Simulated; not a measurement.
**Run report: CH$_{7}$NSSi, nudged elastic band**

System: CH$_{7}$NSSi.
Method: RKS r2SCAN-D4/6-31G*.

It belongs to a series of runs on one base structure; here: band between the two ends.

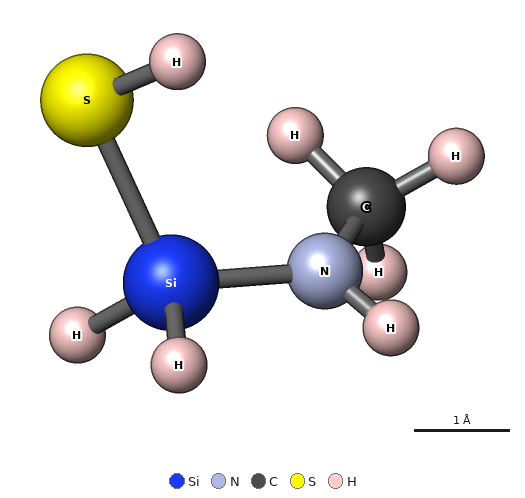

Figure 1. The structure as given in the input (ball-and-stick view, seen at a tilt).

The input:
```yaml
crystal:
  periodic: [false, false, false]
  atoms:
    - { symbol: Si, position_ang: [-0.144586, 1.275633, 0.133806] }
    - { symbol: "N", position_ang: [0.677767, -0.21818, 0.322231] }
    - { symbol: C, position_ang: [0.056928, -1.528699, 0.446619] }
    - { symbol: S, position_ang: [-1.326242, 1.354589, -1.666198] }
    - { symbol: H, position_ang: [-0.312035, 1.067311, -2.510605] }
    - { symbol: H, position_ang: [-1.184527, 1.579894, 1.158288] }
    - { symbol: H, position_ang: [0.93059, 2.303737, 0.159343] }
    - { symbol: H, position_ang: [1.661808, -0.192145, 0.55941] }
    - { symbol: H, position_ang: [-0.946425, -1.496036, 0.005275] }
    - { symbol: H, position_ang: [-0.042863, -1.85657, 1.493794] }
    - { symbol: H, position_ang: [0.629387, -2.289434, -0.102063] }
basis:
  gaussian: { orbitals: "6-31G*" }
hamiltonian:
  xc: r2scan
  dispersion: d4
neb:
  order_check: false
  images: 5
  f_tol: 0.03
  max_iterations: 60
  final_atoms:
    - { symbol: Si, position_ang: [-0.46900078, 1.50042091, 0.05040291] }
    - { symbol: "N", position_ang: [0.66697614, -0.11024293, -0.19329961] }
    - { symbol: C, position_ang: [-0.04161415, -1.37541019, 0.1438265] }
    - { symbol: S, position_ang: [-1.96337408, 1.36633483, -1.25764344] }
    - { symbol: H, position_ang: [0.91455469, -0.11496157, -1.18713379] }
    - { symbol: H, position_ang: [-0.64181695, 1.29366353, 1.52664576] }
    - { symbol: H, position_ang: [0.66918964, 2.46465786, -0.10606313] }
    - { symbol: H, position_ang: [1.53987969, -0.03097679, 0.33620728] }
    - { symbol: H, position_ang: [-0.97252513, -1.38829544, -0.42885581] }
    - { symbol: H, position_ang: [-0.27797793, -1.35823908, 1.21036971] }
    - { symbol: H, position_ang: [0.57551086, -2.24685114, -0.09455637] }
  initial_path:
    images:
      - { positions_ang: [[-0.144586, 1.275633, 0.133806], [0.677767, -0.21818, 0.322231], [0.056928, -1.528699, 0.446619], [-1.326242, 1.354589, -1.666198], [-0.312035, 1.067311, -2.510605], [-1.184527, 1.579894, 1.158288], [0.93059, 2.303737, 0.159343], [1.661808, -0.192145, 0.55941], [-0.946425, -1.496036, 0.005275], [-0.042863, -1.85657, 1.493794], [0.629387, -2.289434, -0.102063]] }
      - { positions_ang: [[-0.22247274, 1.39614692, 0.13369903], [0.63786395, -0.22130987, 0.12995784], [0.04628874, -1.49495946, 0.41225037], [-1.16701845, 1.43142419, -1.72870239], [-0.17939831, 0.745413, -2.16148036], [-1.23932764, 1.49504407, 1.16236756], [0.85793121, 2.34928296, 0.3267487], [1.63132988, -0.20099821, 0.2923121], [-0.98427099, -1.46403202, 0.09086985], [0.06927474, -1.7342147, 1.46311667], [0.54960161, -2.3016969, -0.12123937]] }
      - { positions_ang: [[-0.30035949, 1.51666085, 0.13359206], [0.5979609, -0.22443973, -0.06231532], [0.03564949, -1.46121991, 0.37788174], [-1.00779491, 1.50825937, -1.79120677], [-0.04676162, 0.42351501, -1.81235571], [-1.29412829, 1.41019415, 1.16644712], [0.78527243, 2.39482893, 0.49415439], [1.60085176, -0.20985142, 0.0252142], [-1.02211698, -1.43202804, 0.1764647], [0.18141247, -1.61185939, 1.43243934], [0.46981623, -2.3139598, -0.14041575]] }
      - { positions_ang: [[-0.37824623, 1.63717477, 0.13348509], [0.55805786, -0.2275696, -0.25458849], [0.02501023, -1.42748037, 0.34351311], [-0.84857136, 1.58509456, -1.85371116], [0.08587507, 0.10161701, -1.46323107], [-1.34892893, 1.32534422, 1.17052668], [0.71261364, 2.44037489, 0.66156009], [1.57037364, -0.21870462, -0.2418837], [-1.05996297, -1.40002406, 0.26205954], [0.29355021, -1.48950409, 1.40176202], [0.39003084, -2.32622271, -0.15959212]] }
      - { positions_ang: [[-0.40849775, 1.59159015, 0.10579103], [0.59436395, -0.18846071, -0.23415886], [0.0028021, -1.41012364, 0.27695091], [-1.22017227, 1.51217465, -1.65502192], [0.36210161, 0.02942415, -1.37119864], [-1.11322494, 1.31478399, 1.28923304], [0.69813897, 2.44846921, 0.40568568], [1.56020899, -0.15612868, -0.04918671], [-1.03081702, -1.39611452, 0.03175443], [0.10304083, -1.44574909, 1.33796458], [0.45185751, -2.29976552, -0.13791354]] }
      - { positions_ang: [[-0.43874926, 1.54600553, 0.07809697], [0.63067004, -0.14935182, -0.21372924], [-0.01940602, -1.39276692, 0.2103887], [-1.59177317, 1.43925474, -1.45633268], [0.63832815, -0.04276871, -1.27916622], [-0.87752095, 1.30422376, 1.4079394], [0.6836643, 2.45656354, 0.14981128], [1.55004434, -0.09355274, 0.14351029], [-1.00167107, -1.39220498, -0.19855069], [-0.08746855, -1.40199408, 1.27416714], [0.51368418, -2.27330833, -0.11623495]] }
      - { positions_ang: [[-0.46900078, 1.50042091, 0.05040291], [0.66697614, -0.11024293, -0.19329961], [-0.04161415, -1.37541019, 0.1438265], [-1.96337408, 1.36633483, -1.25764344], [0.91455469, -0.11496157, -1.18713379], [-0.64181695, 1.29366353, 1.52664576], [0.66918964, 2.46465786, -0.10606313], [1.53987969, -0.03097679, 0.33620728], [-0.97252513, -1.38829544, -0.42885581], [-0.27797793, -1.35823908, 1.21036971], [0.57551086, -2.24685114, -0.09455637]] }
```

Hardware: 2 threads of AMD EPYC (Zen 5), 16 GiB of memory available, shared host.

Launch command:
```bash
dft run input.yaml --threads 2 --pin off --max-ram 3072MiB --backend cpu --events-out ev --progress --plain --runs-dir out
```

Log:
```
Engine: dft, x86_64-unknown-linux-gnu
Functional definition: r2SCAN
  parameter k0 = 0.174
  parameter k1 = 0.065
  parameter a1 = 4.9479
  exchange = r2scan_x(k0 = k0, k1 = k1, a1 = a1)
  correlation = r2scan_c
1079 factors; their error is unknown
mean field evaluation 1: about -21344.7150 eV, gradient 5.4e1 eV
mean field evaluation 2: about -21328.5339 eV, gradient 9.6e1 eV
mean field evaluation 4: about -21351.1037 eV, gradient 5.0e0 eV
mean field evaluation 8: about -21351.1659 eV, gradient 7.2e-2 eV
mean field evaluation 16: about -21351.0869 eV, gradient 1.0e-4 eV
mean field -21351.08687901 eV, -784.6379705170 hartree, gradient 1.1e-5 eV, S^2 0.000000; 0 other end points of the search recorded, 0 dependent functions left out
the calculation of the forces begins
reference -21351.08688838 eV, -784.6379708617 hartree; 25, 25 occupied and 57, 57 virtual orbitals, 1079 factors
1079 factors; their error is unknown
mean field evaluation 32: about -21350.9138 eV, gradient 2.1e-4 eV
mean field -21350.91379641 eV, -784.6316098488 hartree, gradient 8.0e-6 eV, S^2 0.000000; 0 other end points of the search recorded, 0 dependent functions left out
[... from here on the field's lines of each further geometry are left out, up to the last ...]
NEB iter   1: max|band force component| = 3.365e0 eV/Å  barrier→ = 1.3503 eV  barrier← = 1.1783 eV  Δτ_max = 0.2000 Å  (196 SCF iters)
NEB iter   2: max|band force component| = 2.031e0 eV/Å  barrier→ = 1.0011 eV  barrier← = 0.8292 eV  Δτ_max = 0.1706 Å  (151 SCF iters)
NEB iter   3: max|band force component| = 2.338e0 eV/Å  barrier→ = 0.8580 eV  barrier← = 0.6860 eV  Δτ_max = 0.0878 Å  (149 SCF iters)
NEB iter   4: max|band force component| = 1.068e0 eV/Å  barrier→ = 0.7179 eV  barrier← = 0.5460 eV  CI = image 3  Δτ_max = 0.1757 Å  (149 SCF iters)
NEB iter   5: max|band force component| = 5.085e-1 eV/Å  barrier→ = 0.9902 eV  barrier← = 0.8182 eV  CI = image 3  Δτ_max = 0.1635 Å  (150 SCF iters)
NEB iter   6: max|band force component| = 3.054e-1 eV/Å  barrier→ = 0.9970 eV  barrier← = 0.8250 eV  CI = image 3  Δτ_max = 0.0745 Å  (143 SCF iters)
NEB iter   7: max|band force component| = 1.626e-1 eV/Å  barrier→ = 0.9959 eV  barrier← = 0.8239 eV  CI = image 3  Δτ_max = 0.0628 Å  (146 SCF iters)
NEB iter   8: max|band force component| = 1.391e-1 eV/Å  barrier→ = 0.9947 eV  barrier← = 0.8227 eV  CI = image 3  Δτ_max = 0.0401 Å  (144 SCF iters)
NEB iter   9: max|band force component| = 6.187e-2 eV/Å  barrier→ = 0.9935 eV  barrier← = 0.8215 eV  CI = image 3  Δτ_max = 0.0619 Å  (148 SCF iters)
NEB iter  10: max|band force component| = 4.960e-2 eV/Å  barrier→ = 0.9930 eV  barrier← = 0.8210 eV  CI = image 3  Δτ_max = 0.0351 Å  (143 SCF iters)
NEB iter  11: max|band force component| = 4.507e-2 eV/Å  barrier→ = 0.9928 eV  barrier← = 0.8208 eV  CI = image 3  Δτ_max = 0.0253 Å  (149 SCF iters)
NEB iter  12: max|band force component| = 3.416e-2 eV/Å  barrier→ = 0.9926 eV  barrier← = 0.8207 eV  CI = image 3  Δτ_max = 0.0241 Å  (151 SCF iters)
NEB iter  13: max|band force component| = 2.396e-2 eV/Å  barrier→ = 0.9925 eV  barrier← = 0.8205 eV  CI = image 3  Δτ_max = 0.0271 Å  (265 SCF iters)
NEB iter  14: max|band force component| = 3.091e-2 eV/Å  barrier→ = 0.9925 eV  barrier← = 0.8205 eV  CI = image 3  Δτ_max = 0.0363 Å  (29 SCF iters)
NEB iter  15: max|band force component| = 9.525e-2 eV/Å  barrier→ = 0.9927 eV  barrier← = 0.8207 eV  CI = image 3  Δτ_max = 0.0181 Å  (149 SCF iters)
NEB iter  16: max|band force component| = 3.545e-2 eV/Å  barrier→ = 0.9923 eV  barrier← = 0.8204 eV  CI = image 3  Δτ_max = 0.0238 Å  (151 SCF iters)
the calculation of the forces begins
reference -21350.89404743 eV, -784.6308840873 hartree; 25, 25 occupied and 57, 57 virtual orbitals, 1079 factors
1079 factors; their error is unknown
mean field -21350.09357185 eV, -784.6014671524 hartree, gradient 2.1e-5 eV, S^2 0.000000; 1 other end points of the search recorded, 0 dependent functions left out
the calculation of the forces begins
reference -21350.09358094 eV, -784.6014674865 hartree; 25, 25 occupied and 57, 57 virtual orbitals, 1079 factors
NEB iter  17: max|band force component| = 1.390e-2 eV/Å  barrier→ = 0.9923 eV  barrier← = 0.8204 eV  CI = image 3  Δτ_max = 0.0000 Å  (283 SCF iters)
```

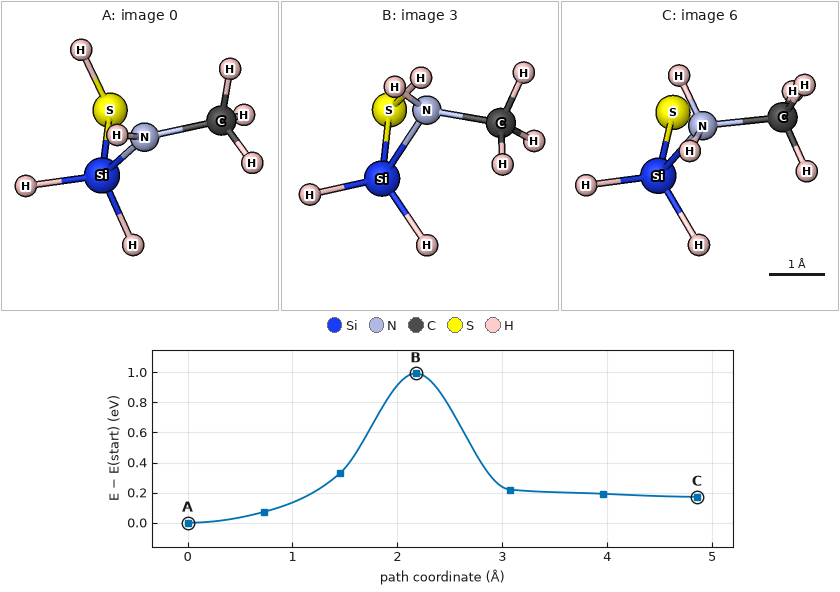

Figure 2. Images of the last band (counted from 0; ball-and-stick, seen at a tilt) above the energy along the path; the line is a cubic interpolation that uses the forces. The highest image is number 3, 0.992 eV above the start and 0.820 eV above the end (the climbing image); the end lies 0.172 eV above the start. The path is 4.86 Å long. The band converged in 17 iterations.

```
Total energy: -21350.15300036 eV, -784.6036511096 hartree
Atom 0 at    -0.275024     1.454479     0.105990 Å, force     0.001827     0.001012    -0.000589 eV/Å
Atom 1 at     0.549667    -0.163680    -0.224114 Å, force    -0.002830     0.001746    -0.001322 eV/Å
Atom 2 at     0.002289    -1.398823     0.358870 Å, force    -0.000548    -0.003733     0.002294 eV/Å
Atom 3 at    -0.906995     1.546191    -1.871072 Å, force     0.000128    -0.000342     0.000194 eV/Å
Atom 4 at     0.010134     0.230676    -1.460593 Å, force     0.001311     0.000751     0.000785 eV/Å
Atom 5 at    -1.261699     1.223768     1.198979 Å, force     0.000159    -0.000444    -0.000718 eV/Å
Atom 6 at     0.763623     2.404604     0.597135 Å, force    -0.000506    -0.000473     0.000643 eV/Å
Atom 7 at     1.570739    -0.148274    -0.195619 Å, force    -0.000384     0.000379    -0.001273 eV/Å
Atom 8 at    -1.077687    -1.415526     0.177138 Å, force     0.000564     0.000124     0.000127 eV/Å
Atom 9 at     0.176123    -1.460742     1.440459 Å, force     0.000061     0.000198    -0.000478 eV/Å
Atom 10 at     0.448634    -2.272572    -0.127275 Å, force     0.000219     0.000781     0.000338 eV/Å
Dipole moment:     0.522594    -0.643967     0.666543 e Å
this run last wrote the band of iteration 17 to [file]; this run last wrote the band within `neb.f_tol` of iteration 13 to [file]
```

The last band as extended XYZ (Å, eV, eV/Å):
```
11
Properties=species:S:1:pos:R:3:forces:R:3 image=0 energy=-21351.14531
Si   -0.1446    1.2756    0.1338   -0.0018  -0.0115  -0.0086
N     0.6778   -0.2182    0.3222    0.0016   0.0047   0.0088
C     0.0569   -1.5287    0.4466   -0.0121  -0.0218  -0.0029
S    -1.3262    1.3546   -1.6662   -0.0017   0.0025  -0.0003
H    -0.3120    1.0673   -2.5106    0.0002  -0.0005   0.0032
H    -1.1845    1.5799    1.1583    0.0031   0.0033  -0.0012
H     0.9306    2.3037    0.1593   -0.0024   0.0000   0.0027
H     1.6618   -0.1921    0.5594    0.0002  -0.0013  -0.0003
H    -0.9464   -1.4960    0.0053    0.0256  -0.0003   0.0125
H    -0.0429   -1.8566    1.4938    0.0036   0.0075  -0.0272
H     0.6294   -2.2894   -0.1021   -0.0164   0.0176   0.0134
11
Properties=species:S:1:pos:R:3:forces:R:3 image=1 energy=-21351.07404
Si   -0.1726    1.3084    0.1460    0.0010  -0.0150  -0.0014
N     0.6674   -0.1809    0.2460    0.0176   0.0045   0.0562
C     0.0416   -1.4774    0.4563    0.0022  -0.0153   0.0120
S    -1.1458    1.4975   -1.7767   -0.0643  -0.0292   0.0239
H    -0.2095    0.7173   -2.3559    0.0004   0.0817  -0.1141
H    -1.2773    1.4136    1.1382    0.0026   0.0488  -0.0032
H     0.8361    2.3772    0.3780    0.0224  -0.0154  -0.0469
H     1.6788   -0.1834    0.2519    0.0083  -0.0060   0.0827
H    -1.0203   -1.4174    0.1910    0.0060  -0.0036   0.0042
H     0.1095   -1.8041    1.5047   -0.0032  -0.0534   0.0008
H     0.4919   -2.2507   -0.1795    0.0072   0.0029  -0.0143
11
Properties=species:S:1:pos:R:3:forces:R:3 image=2 energy=-21350.81819
Si   -0.1864    1.3531    0.1471    0.0736  -0.1021   0.0390
N     0.6380   -0.1618    0.0323    0.0961   0.0080   0.2315
C     0.0266   -1.4223    0.4276    0.0209  -0.0207   0.0668
S    -0.9344    1.5766   -1.8570   -0.0365   0.0298   0.0178
H    -0.2228    0.4235   -1.9729   -0.2269   0.1794  -0.4852
H    -1.2824    1.2602    1.1514   -0.0139   0.0405  -0.0390
H     0.7620    2.4300    0.5405    0.0021   0.0227  -0.0547
H     1.6467   -0.1780   -0.0367    0.0700  -0.0309   0.1447
H    -1.0442   -1.4043    0.1865    0.0320   0.0084   0.0171
H     0.1290   -1.6149    1.5047   -0.0353  -0.1452   0.0594
H     0.4676   -2.2620   -0.1237    0.0179   0.0101   0.0027
11
Properties=species:S:1:pos:R:3:forces:R:3 image=3 energy=-21350.15299
Si   -0.2750    1.4545    0.1060    0.0018   0.0010  -0.0006
N     0.5497   -0.1637   -0.2241   -0.0028   0.0017  -0.0013
C     0.0023   -1.3988    0.3589   -0.0005  -0.0037   0.0023
S    -0.9070    1.5462   -1.8711    0.0001  -0.0003   0.0002
H     0.0101    0.2307   -1.4606    0.0013   0.0008   0.0008
H    -1.2617    1.2238    1.1990    0.0002  -0.0004  -0.0007
H     0.7636    2.4046    0.5971   -0.0005  -0.0005   0.0006
H     1.5707   -0.1483   -0.1956   -0.0004   0.0004  -0.0013
H    -1.0777   -1.4155    0.1771    0.0006   0.0001   0.0001
H     0.1761   -1.4607    1.4405    0.0001   0.0002  -0.0005
H     0.4486   -2.2726   -0.1273    0.0002   0.0008   0.0003
11
Properties=species:S:1:pos:R:3:forces:R:3 image=4 energy=-21350.92495
Si   -0.4176    1.5428    0.0033   -0.0191   0.0079  -0.0157
N     0.5431   -0.1693   -0.3307    0.0077   0.0085  -0.0257
C     0.0105   -1.3827    0.3402   -0.0083   0.0019   0.0034
S    -1.2643    1.9434   -1.7588   -0.0347   0.0516   0.0212
H     0.4017   -0.2283   -1.3470    0.0518  -0.0578   0.0188
H    -1.1893    1.0732    1.1988    0.0100  -0.0151  -0.0018
H     0.7573    2.3057    0.5399    0.0017  -0.0130  -0.0075
H     1.5495   -0.0733   -0.1690   -0.0047  -0.0004   0.0092
H    -1.0642   -1.4299    0.1486    0.0003  -0.0002  -0.0056
H     0.1766   -1.2955    1.4160   -0.0040   0.0183  -0.0065
H     0.4964   -2.2861   -0.0414   -0.0008  -0.0015   0.0100
11
Properties=species:S:1:pos:R:3:forces:R:3 image=5 energy=-21350.95307
Si   -0.4549    1.5144    0.0268   -0.0001  -0.0007  -0.0039
N     0.6241   -0.1331   -0.2684    0.0024   0.0130   0.0032
C    -0.0147   -1.3737    0.2451   -0.0062  -0.0112  -0.0017
S    -1.6687    1.6510   -1.5468   -0.0108  -0.0099   0.0091
H     0.6814   -0.1729   -1.2914    0.0132  -0.0032   0.0019
H    -0.9259    1.1241    1.3951    0.0089   0.0020   0.0101
H     0.7233    2.4192    0.2335    0.0026   0.0047  -0.0116
H     1.5794   -0.0398    0.0882    0.0010  -0.0011   0.0090
H    -1.0371   -1.4034   -0.1403   -0.0009   0.0044  -0.0112
H    -0.0424   -1.3226    1.3353   -0.0099   0.0002  -0.0036
H     0.5352   -2.2631   -0.0772   -0.0003   0.0018  -0.0011
11
Properties=species:S:1:pos:R:3:forces:R:3 image=6 energy=-21350.97336
Si   -0.4690    1.5004    0.0504   -0.0038  -0.0036  -0.0077
N     0.6670   -0.1102   -0.1933    0.0028  -0.0100   0.0111
C    -0.0416   -1.3754    0.1438   -0.0052  -0.0021   0.0057
S    -1.9634    1.3663   -1.2576   -0.0072   0.0060   0.0006
H     0.9146   -0.1150   -1.1871    0.0055   0.0071  -0.0006
H    -0.6418    1.2937    1.5266    0.0016   0.0035  -0.0013
H     0.6692    2.4647   -0.1061   -0.0004   0.0050   0.0020
H     1.5399   -0.0310    0.3362    0.0068  -0.0016  -0.0065
H    -0.9725   -1.3883   -0.4289    0.0038  -0.0035   0.0008
H    -0.2780   -1.3582    1.2104   -0.0016  -0.0029  -0.0050
H     0.5755   -2.2469   -0.0946   -0.0023   0.0021   0.0009
```

Summary:

| quantity | value |
| --- | --- |
| outcome | converged |
| highest image above the start | 0.992 eV |
| highest image above the end | 0.820 eV |
| wall time | 84 s (CPU time 2.7 min) |
| peak memory | 0.18 GiB |

Remarks:

Whether the highest image is a saddle point, and of what order, was not checked.
